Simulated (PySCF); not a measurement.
# C2H6O3S (dimethyl sulfite): levels of theory compared

Wanted: a comparison of 6 runs (HF/STO-3G, HF/3-21G, HF/6-31G, HF/def2-SVP, B3LYP/6-31G*) of C2H6O3S (dimethyl sulfite). Input form: a Python script.

The results are computed with PySCF 2.14.0.

**1. Starting point**

C2H6O3S: 12 atoms, total charge 0, spin state singlet. SMILES: `COS(=O)OC`. The shape is that of a PBE0-D4/def2-TZVP optimisation. This is one conformer, not always the lowest.

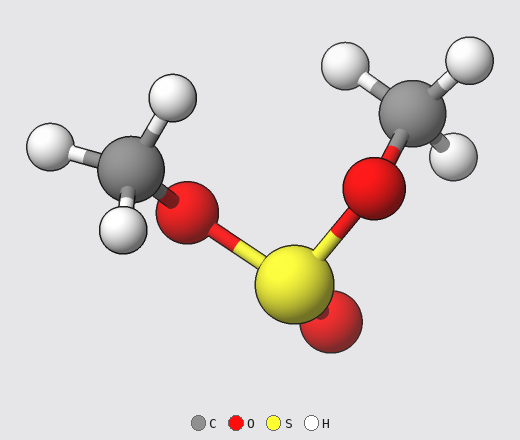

Viewed from a chosen angle; carbon grey, oxygen red, sulfur yellow, hydrogen white.

**2. Energy and gradient at HF/STO-3G (run 1)**

The input, job.py:

```python
# dimethyl sulfite
from pyscf import gto

molecule = gto.M(
    atom='''
C     -2.154571    -2.736682     1.297618
O     -0.640277    -2.195030    -0.859920
S      2.266027    -1.396829    -0.214975
O      3.365735    -1.097761    -2.688457
O      1.775624     1.366820     0.973889
C      0.924889     3.309855    -0.708024
H     -3.784195    -3.790526     0.615370
H     -2.780864    -0.994242     2.211490
H     -1.122800    -3.890757     2.668766
H      2.238815     3.522998    -2.279860
H     -0.956617     2.870815    -1.430296
H      0.868254     5.031320     0.414398
''',
    basis='sto-3g',
    unit='bohr',
    verbose=4,
    max_memory=1860,
)

myscf = molecule.RHF()
myscf.conv_tol = 1e-10
myscf.kernel()
if not myscf.converged:
    myscf = myscf.newton().run(myscf.mo_coeff, myscf.mo_occ)

etot = myscf.e_tot
print('E = %.10f Eh' % etot)
grad = myscf.nuc_grad_method().kernel()
myscf.analyze()
```

The run is started by

```console
$ OMP_NUM_THREADS=1 python job.py
```

What it wrote:

```text
PySCF version 2.14.0

[... 82 lines left out ...]
Total Energy =                        -692.784852939028383
[... 4 lines left out ...]
DFT Exchange-Correlation Energy =      -62.869788434608154
[... 6 lines left out ...]
MO #5   energy= -11.1128386858303  occ= 2
[... 4 lines left out ...]
MO #10  energy= -6.57778420606495  occ= 2
[... 4 lines left out ...]
MO #15  energy= -0.905842396120159 occ= 2
[... 4 lines left out ...]
MO #20  energy= -0.583640407648638 occ= 2
[... 4 lines left out ...]
MO #25  energy= -0.381827870217158 occ= 2
[... 4 lines left out ...]
MO #30  energy= 0.368190129715953  occ= 0
[... 4 lines left out ...]
MO #35  energy= 0.677597669563663  occ= 0
[... 4 lines left out ...]
MO #40  energy= 0.746409403404093  occ= 0
[... 16 lines left out ...]
pop of  2 S 2py           1.99953
pop of  2 S 2pz           1.99962
pop of  2 S 3px           1.02154
pop of  2 S 3py           1.11303
pop of  2 S 3pz           1.26114
pop of  3 O 1s            1.99993
pop of  3 O 2s            1.87302
pop of  3 O 2px           1.70861
pop of  3 O 2py           1.79001
pop of  3 O 2pz           1.19471
pop of  4 O 1s            1.99992
pop of  4 O 2s            1.75753
pop of  4 O 2px           1.85827
pop of  4 O 2py           1.15240
pop of  4 O 2pz           1.54666
pop of  5 C 1s            1.99981
pop of  5 C 2s            1.03391
pop of  5 C 2px           1.03910
pop of  5 C 2py           0.95309
pop of  5 C 2pz           0.99307
pop of  6 H 1s            0.94896
pop of  7 H 1s            0.96363
pop of  8 H 1s            0.96771
pop of  9 H 1s            0.95171
pop of  10 H 1s           0.96264
pop of  11 H 1s           0.95051
 ** Mulliken atomic charges  **
charge of    0C =     -0.01630
charge of    1O =     -0.30579
charge of    2S =      0.96729
charge of    3O =     -0.56628
charge of    4O =     -0.31479
charge of    5C =     -0.01897
charge of    6H =      0.05104
charge of    7H =      0.03637
charge of    8H =      0.03229
charge of    9H =      0.04829
charge of   10H =      0.03736
charge of   11H =      0.04949
Dipole moment(X, Y, Z, Debye): -1.55451,  0.05725,  2.53528
```

It took 6.9 s on 1 thread of Intel Xeon at 2.50GHz (Skylake/Cascade Lake), shared host; peak memory 0.12 GiB.

**3. Energy and gradient at HF/3-21G (run 2)**

The input, run.py:

```python
# dimethyl sulfite
from pyscf import gto

molecule = gto.M(
    atom='''
C   -1.140150  -1.448190   0.686670
O   -0.338820  -1.161560  -0.455050
S    1.199130  -0.739170  -0.113760
O    1.781070  -0.580910  -1.422670
O    0.939620   0.723290   0.515360
C    0.489430   1.751500  -0.374670
H   -2.002510  -2.005860   0.325640
H   -1.471570  -0.526130   1.170270
H   -0.594160  -2.058900   1.412250
H    1.184730   1.864290  -1.206450
H   -0.506220   1.519170  -0.756880
H    0.459460   2.662460   0.219290
''',
    verbose=3,
    basis='3-21g',
    max_memory=1860,
    spin=0,
)

mf = molecule.RHF()
mf.conv_tol = 1e-10
mf.kernel()
if not mf.converged:
    mf = mf.newton().run(mf.mo_coeff, mf.mo_occ)

energy = mf.e_tot
print('E = %.10f Eh' % energy)
grad = mf.nuc_grad_method().kernel()
dip = mf.dip_moment()
pop, q = mf.mulliken_pop()
```

The run is started by

```console
$ OMP_NUM_THREADS=1 python run.py
```

What it wrote:

```text
converged SCF energy = -697.512039310226
E = -697.5120393102 Eh
--------------- RHF gradients ---------------
         x                y                z
0 C     0.0241758110     0.0071570952    -0.0165321708
1 O     0.0287557773     0.0011313053     0.0102653623
2 S     0.0017639675     0.0644965985    -0.1246583521
3 O    -0.0655515387    -0.0225125950     0.1385381713
4 O     0.0093373157    -0.0269666452    -0.0212492452
5 C     0.0079203928    -0.0290739011     0.0138744540
6 H    -0.0059785847    -0.0043587572    -0.0037550382
7 H    -0.0029837888     0.0075628237     0.0028118353
8 H     0.0040432073    -0.0038117721     0.0039260148
9 H     0.0059046980     0.0011694095    -0.0056286135
10 H    -0.0073441669    -0.0012316078    -0.0022444496
11 H    -0.0000430905     0.0064380461     0.0046520316
----------------------------------------------
Dipole moment(X, Y, Z, Debye): -2.52682,  0.54988,  3.11814
 ** Mulliken pop  **
pop of  0 C 1s            1.98732
pop of  0 C 2s            0.36854
pop of  0 C 3s            1.03871
pop of  0 C 2px           0.51976
pop of  0 C 2py           0.57229
pop of  0 C 2pz           0.47541
pop of  0 C 3px           0.46641
pop of  0 C 3py           0.53794
pop of  0 C 3pz           0.32316
pop of  1 O 1s            1.98642
pop of  1 O 2s            0.41067
pop of  1 O 3s            1.53227
pop of  1 O 2px           0.58152
pop of  1 O 2py           0.81836
pop of  1 O 2pz           0.68341
pop of  1 O 3px           0.81765
pop of  1 O 3py           1.03516
pop of  1 O 3pz           0.92586
pop of  2 S 1s            1.99864
pop of  2 S 2s            1.96310
pop of  2 S 3s            1.14794
pop of  2 S 4s            0.48038
pop of  2 S 2px           1.95776
pop of  2 S 2py           1.95921
pop of  2 S 2pz           1.96423
pop of  2 S 3px           0.65157
pop of  2 S 3py           0.69785
pop of  2 S 3pz           0.85170
pop of  2 S 4px           0.18881
pop of  2 S 4py           0.27822
pop of  2 S 4pz           0.18627
pop of  3 O 1s            1.98703
pop of  3 O 2s            0.42121
pop of  3 O 3s            1.59330
pop of  3 O 2px           0.73393
pop of  3 O 2py           0.74997
pop of  3 O 2pz           0.58142
pop of  3 O 3px           0.98325
pop of  3 O 3py           1.01909
pop of  3 O 3pz           0.76715
pop of  4 O 1s            1.98645
pop of  4 O 2s            0.41005
pop of  4 O 3s            1.53132
pop of  4 O 2px           0.81245
pop of  4 O 2py           0.55610
pop of  4 O 2pz           0.71446
pop of  4 O 3px           1.03036
pop of  4 O 3py           0.78776
pop of  4 O 3pz           0.97171
pop of  5 C 1s            1.98742
pop of  5 C 2s            0.36772
pop of  5 C 3s            1.04750
pop of  5 C 2px           0.56593
pop of  5 C 2py           0.47112
pop of  5 C 2pz           0.52895
pop of  5 C 3px           0.51652
pop of  5 C 3py           0.40495
pop of  5 C 3pz           0.42627
pop of  6 H 1s            0.47600
pop of  6 H 2s            0.28040
pop of  7 H 1s            0.47937
pop of  7 H 2s            0.30302
pop of  8 H 1s            0.47913
pop of  8 H 2s            0.32192
pop of  9 H 1s            0.47488
pop of  9 H 2s            0.27914
pop of  10 H 1s           0.47862
pop of  10 H 2s           0.30245
pop of  11 H 1s           0.47684
pop of  11 H 2s           0.28832
 ** Mulliken atomic charges  **
charge of    0C =     -0.28954
charge of    1O =     -0.79131
charge of    2S =      1.67434
charge of    3O =     -0.83636
charge of    4O =     -0.80067
charge of    5C =     -0.31638
charge of    6H =      0.24360
charge of    7H =      0.21762
charge of    8H =      0.19895
charge of    9H =      0.24599
charge of   10H =      0.21893
charge of   11H =      0.23483
```

It took 5.7 s on 1 thread of Intel Xeon at 2.50GHz (Skylake/Cascade Lake), shared host; peak memory 0.14 GiB.

Run 3 isn't shown in full; the table further down has it.

**4. Energy and forces at HF/def2-SVP (run 4)**

The input, run.py:

```python
# dimethyl sulfite
from pyscf import gto, scf

mol = gto.Mole()
mol.atom = [
    ('C', (-1.140150, -1.448190, 0.686670)),
    ('O', (-0.338820, -1.161560, -0.455050)),
    ('S', (1.199130, -0.739170, -0.113760)),
    ('O', (1.781070, -0.580910, -1.422670)),
    ('O', (0.939620, 0.723290, 0.515360)),
    ('C', (0.489430, 1.751500, -0.374670)),
    ('H', (-2.002510, -2.005860, 0.325640)),
    ('H', (-1.471570, -0.526130, 1.170270)),
    ('H', (-0.594160, -2.058900, 1.412250)),
    ('H', (1.184730, 1.864290, -1.206450)),
    ('H', (-0.506220, 1.519170, -0.756880)),
    ('H', (0.459460, 2.662460, 0.219290)),
]
mol.charge = 0
mol.verbose = 4
mol.spin = 0
mol.basis = 'def2-svp'
mol.max_memory = 1860
mol.build()

mf = scf.RHF(mol)
mf.conv_tol = 1e-10
mf.kernel()
if not mf.converged:
    mf = mf.newton().run(mf.mo_coeff, mf.mo_occ)

e_final = mf.e_tot
print('E(%s) = %.9f' % ('HF', e_final))
grad = mf.nuc_grad_method().kernel()
dip = mf.dip_moment()
pop, q = mf.mulliken_pop()
```

The run is started by

```console
$ OMP_NUM_THREADS=1 python run.py
```

What it wrote:

```text
PySCF version 2.14.0

[... 70 lines left out ...]
converged SCF energy = -700.885380294028
[... 12 lines left out ...]
Dipole moment(X, Y, Z, Debye): -2.54172,  0.67434,  2.72876
[... 92 lines left out ...]
pop of  6 H 2py           0.00811
pop of  6 H 2pz           0.00415
pop of  7 H 1s            0.76308
pop of  7 H 2s            0.16663
pop of  7 H 2px           0.00447
pop of  7 H 2py           0.01460
pop of  7 H 2pz           0.00592
pop of  8 H 1s            0.76393
pop of  8 H 2s            0.17350
pop of  8 H 2px           0.00639
pop of  8 H 2py           0.00905
pop of  8 H 2pz           0.00998
pop of  9 H 1s            0.75402
pop of  9 H 2s            0.14702
pop of  9 H 2px           0.01022
pop of  9 H 2py           0.00279
pop of  9 H 2pz           0.01300
pop of  10 H 1s           0.76220
pop of  10 H 2s           0.16485
pop of  10 H 2px          0.01663
pop of  10 H 2py          0.00316
pop of  10 H 2pz          0.00559
pop of  11 H 1s           0.76101
pop of  11 H 2s           0.15964
pop of  11 H 2px          0.00406
pop of  11 H 2py          0.01329
pop of  11 H 2pz          0.00750
 ** Mulliken atomic charges  **
charge of    0C =      0.22850
charge of    1O =     -0.66723
charge of    2S =      1.24237
charge of    3O =     -0.66433
charge of    4O =     -0.67686
charge of    5C =      0.21823
charge of    6H =      0.06186
charge of    7H =      0.04530
charge of    8H =      0.03714
charge of    9H =      0.07295
charge of   10H =      0.04757
charge of   11H =      0.05450
```

Wall time 34 s (1 thread of Intel Xeon at 2.50GHz (Skylake/Cascade Lake), shared host); peak memory 0.3 GiB.

Run 5 isn't shown in full; the table further down has it.

**5. Energy and forces at B3LYP/6-31G(d) (Cartesian functions) (run 6)**

The input, job.py:

```python
from pyscf import gto, dft

mol = gto.M(
    atom='''
C     -2.154571    -2.736682     1.297618
O     -0.640277    -2.195030    -0.859920
S      2.266027    -1.396829    -0.214975
O      3.365735    -1.097761    -2.688457
O      1.775624     1.366820     0.973889
C      0.924889     3.309855    -0.708024
H     -3.784195    -3.790526     0.615370
H     -2.780864    -0.994242     2.211490
H     -1.122800    -3.890757     2.668766
H      2.238815     3.522998    -2.279860
H     -0.956617     2.870815    -1.430296
H      0.868254     5.031320     0.414398
''',
    verbose=4,
    spin=0,
    basis='6-31g*',
    cart=True,
    max_memory=1860,
    unit='bohr',
)

mf = dft.RKS(mol)
mf.xc = 'b3lyp'
mf.conv_tol = 1e-10
mf.grids.level = 5
mf.kernel()
if not mf.converged:
    mf = mf.newton().run(mf.mo_coeff, mf.mo_occ)

e_final = mf.e_tot
print('E = %.10f Eh' % e_final)
grad = mf.nuc_grad_method().kernel()
dip = mf.dip_moment()
pop, q = mf.mulliken_pop()
```

The run is started by

```console
$ OMP_NUM_THREADS=1 python job.py
```

What it wrote:

```text
PySCF version 2.14.0

[... 85 lines left out ...]
converged SCF energy = -703.609777940422
[... 13 lines left out ...]
Dipole moment(X, Y, Z, Debye): -2.31594,  0.73129,  2.14354
[... 80 lines left out ...]
pop of  5  C 1s           1.99176
pop of  5  C 2s           0.68988
pop of  5  C 3s           0.58440
pop of  5  C 2px          0.74401
pop of  5  C 2py          0.63351
pop of  5  C 2pz          0.69895
pop of  5  C 3px          0.32548
pop of  5  C 3py          0.25734
pop of  5  C 3pz          0.27028
pop of  5  C 3dxx         0.00662
pop of  5  C 3dxy         0.00656
pop of  5  C 3dxz         0.01361
pop of  5  C 3dyy         0.00471
pop of  5  C 3dyz         0.01656
pop of  5  C 3dzz         0.00258
pop of  6  H 1s           0.53047
pop of  6  H 2s           0.28975
pop of  7  H 1s           0.53216
pop of  7  H 2s           0.30301
pop of  8  H 1s           0.53149
pop of  8  H 2s           0.30845
pop of  9  H 1s           0.52753
pop of  9  H 2s           0.28318
pop of  10  H 1s          0.53125
pop of  10  H 2s          0.29967
pop of  11  H 1s          0.53109
pop of  11  H 2s          0.29401
 ** Mulliken atomic charges  **
charge of    0C =     -0.23048
charge of    1O =     -0.52586
charge of    2S =      1.03339
charge of    3O =     -0.54529
charge of    4O =     -0.52346
charge of    5C =     -0.24626
charge of    6H =      0.17979
charge of    7H =      0.16483
charge of    8H =      0.16007
charge of    9H =      0.18929
charge of   10H =      0.16908
charge of   11H =      0.17490
```

It took 1.8 min on 1 thread of Intel Xeon at 2.50GHz (Skylake/Cascade Lake), shared host; peak memory 1.1 GiB.

**6. Overview of the runs**

| run | level | integration grid | Cartesian functions | energy (Eh) | dipole moment (D) | HOMO energy (eV) | LUMO energy (eV) | wall time |
| --- | --- | --- | --- | --- | --- | --- | --- | --- |
| 1 | HF/STO-3G | – | no | -692.784853 | 2.97 | -6.85 | 10.02 | 6.9 s |
| 2 | HF/3-21G | – | no | -697.512039 | 4.05 | -10.94 | 5.15 | 5.7 s |
| 3 | HF/6-31G | – | no | -700.934562 | 4.42 | -11.47 | 4.26 | 21 s |
| 4 | HF/def2-SVP | – | no | -700.885380 | 3.79 | -11.36 | 4.61 | 34 s |
| 5 | B3LYP/6-31G* (spherical functions) | 5 | no | -703.602198 | 3.25 | -7.33 | 0.64 | 1.8 min |
| 6 | B3LYP/6-31G* (Cartesian functions) | 5 | yes | -703.609778 | 3.24 | -7.35 | 0.61 | 1.8 min |

**7. Outcome**

```
                       quantity          value
            run 6: total energy  -703.60978 Eh
           run 6: dipole moment         3.24 D
             run 6: HOMO energy       -7.35 eV
             run 6: LUMO energy        0.61 eV
           run 6: HOMO–LUMO gap        7.96 eV
run 6: largest force on an atom     1.946 eV/Å
```

What this shows: The dipole moment (its size) runs from 2.97 D (HF/STO-3G) to 4.42 D (HF/6-31G). The HOMO–LUMO gap runs from 7.96 eV (B3LYP/6-31G*) to 16.87 eV (HF/STO-3G). The two ends differ in method and basis. In run 1 the basis is minimal, so the values are rough. All runs together took 4.7 min, the longest 1.8 min.
